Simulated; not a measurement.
## Electronic structure of N₂···H₄OSi (SMILES N#N.[SiH3]O) in real space

```xyz
8

N    -1.2756   -1.6779   -3.1145
N    -0.7084   -1.3739   -2.2363
Si    0.2783    0.7882    1.1615
O     0.9505   -0.4769    0.3533
H    -1.0941    0.4690    1.6452
H     1.1634    1.0585    2.3178
H     0.1850    2.0043    0.3063
H     0.5009   -0.7913   -0.4334
```

Geometry: PBE0-D4/def2-TZVP.

Theory: RKS PBE0-D4/def2-TZVPPD.

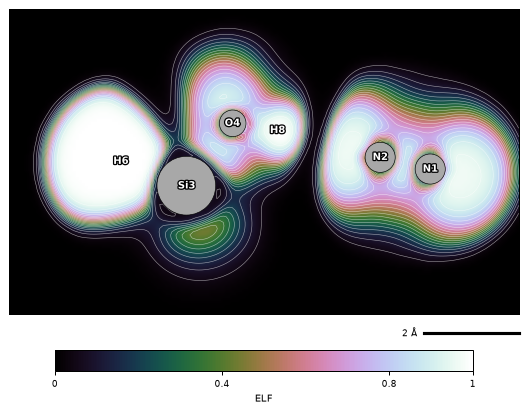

Figure 1. Electron localisation function on the plane of atoms O4, Si3 and H6. Grey discs cover the atomic cores.

Q: Interpret the plot.

A: The plane passes through N, Si, O and H nuclei.
N2···H8 (2.25 Å): the ELF dips to about 0.05 between them: by its geometry a hydrogen bond between the two molecules, with no shared pair.
N–N (1.09 Å): the ELF peaks at about 0.85 between the atoms: a short, multiple covalent bond.
Si–O (1.64 Å): the ELF peaks at about 0.85 between the atoms; a shared but strongly polarised pair.
O–H (0.96 Å): the ELF climbs to about 1 towards the hydrogen, as it does in any bond to H (an ordinary covalent bond to hydrogen).
Si–H (1.48 Å): the ELF climbs to about 1 towards the hydrogen.
The ELF also peaks beside N1 and O4, away from the bonds: lone-pair regions.

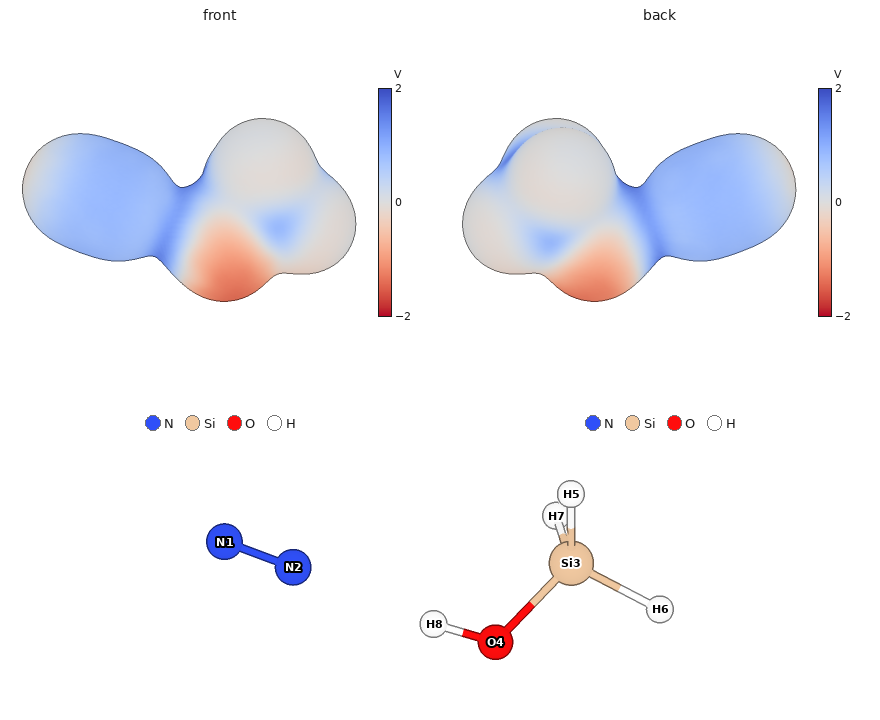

Figure 2. The electrostatic potential painted on the density surface at 0.002 e/bohr³, seen from the front and from behind; the colour scale runs from red (negative) to blue (positive). The bare structure is drawn below in the same view.

Q: Where is the surface potential most negative and most positive?

A: The most negative region (about −1.4 V) lies over O4, the most positive (about +1.5 V) over Si3. O4 is a likely acceptor of a hydrogen bond.

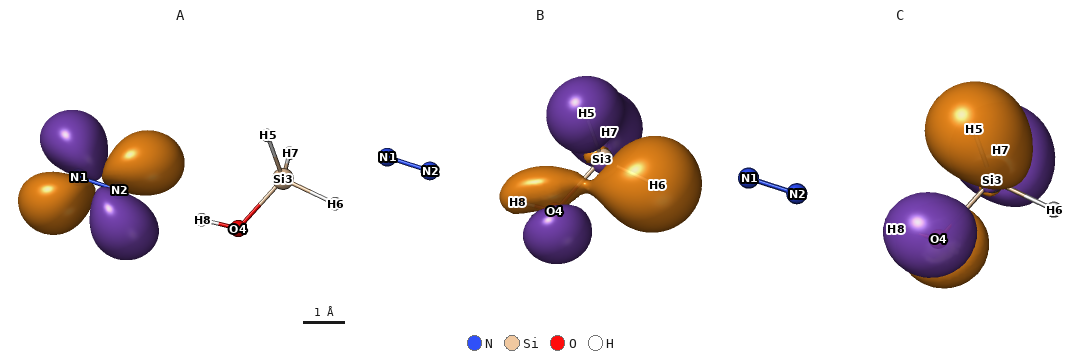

Figure 3. Three frontier orbitals at ±0.1 Å⁻³ᐟ² (orange and purple are the two phases), in no order.

Q: Order the three orbitals by energy and name them.

A: B is the HOMO−1 (−9.25 eV). Its weight (Hirshfeld) is mainly on Si3 (about 30 %), H6 (about 25 %), O4 (about 20 %), H5 (about 10 %) and H7 (about 10 %). C is the HOMO (−8.64 eV). It lies mainly on O4 (about 40 %), Si3 (about 25 %), H5 (about 15 %) and H7 (about 15 %). A is the LUMO (−1.07 eV). It lies mainly on N1 (about 50 %) and N2 (about 45 %); π-antibonding (π*) across N1–N2.

Q: What is the HOMO–LUMO gap?

A: 7.57 eV between the orbital energies.

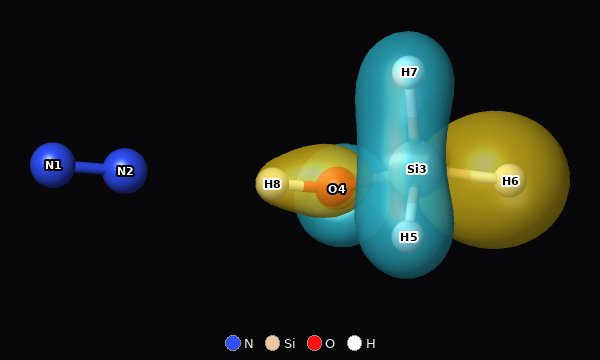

Figure 4. The HOMO−1 at ±0.15 Å⁻³ᐟ² (yellow and cyan are the two phases), seen from one side.

Q: Where does this orbital lie, and at what energy?

A: By Hirshfeld shares it lies mainly on Si3 (about 30 %), H6 (about 25 %), O4 (about 20 %), H5 (about 10 %) and H7 (about 10 %). Its energy is −9.25 eV.

The PBE0-D4/def2-TZVPPD run behind this (8 atoms in its input) took 2.1 s (wall time) on 4 threads of Arm Neoverse V1. Launch command: `dft run in.yaml --threads 4 --pin off --events-out ev --progress --plain --max-ram 9574MiB`. The host was shared, so the time is rough. The program was a development build.
